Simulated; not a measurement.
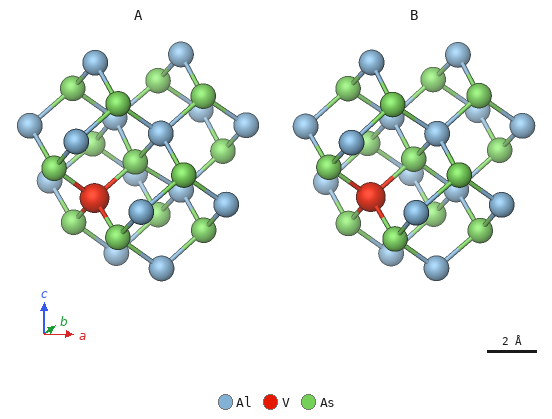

Two geometries of a defect cell of composition Al31VAs32 (cell charge +2), drawn at one scale. One is the start of a relaxation, the other its converged end. A ball-and-stick model of the atoms within 5.0 Å of the atom that moves most (axes of the cell of the calculation (origin shifted)), seen slightly off an axis.

All numbers below come from DFT, PBEsol, PAW, plane waves. Set-up: plane-wave cutoff 420 eV; k-point mesh 1 × 1 × 1; mesh shifted by (0.25, 0.25, 0.25); no spin polarisation; atoms relaxed in a fixed cell; force threshold 0.03 eV/Å; at most 80 steps.

### Which of the two is the end point?

Structure A is the relaxed one. The atoms of the start lie slightly off their symmetric places, so part of the fall in energy undoes that. The largest move is that of an As atom, 0.16 Å roughly along [−1 −1 −1]. Largest moves by element: As 0.16 Å, Al 0.08 Å, V 0.06 Å. The cell doesn't change. Some distances before and after: As–V 2.503 → 2.373 Å, As–V 2.459 → 2.348 Å, Al–As 2.447 → 2.550 Å, Al–As 2.418 → 2.519 Å. Bond angles that change, for instance: Al–As–V 108.4° → 112.4°, As–Al–As 107.7° → 111.3°, Al–As–Al 109.6° → 106.4°. After 3 geometry steps the energy has fallen by 0.732 eV per cell of the calculation. Largest force component: 0.9 eV/Å at the start, 0.008 eV/Å at the end. Cost: 6.2 s on 1 × NVIDIA GB300 Max-Q with 8 threads of Arm Neoverse-V2, peak memory 2.1 GiB.

Limits of the set-up: the cell is charged, on a uniform background, and energies carry no finite-size correction.
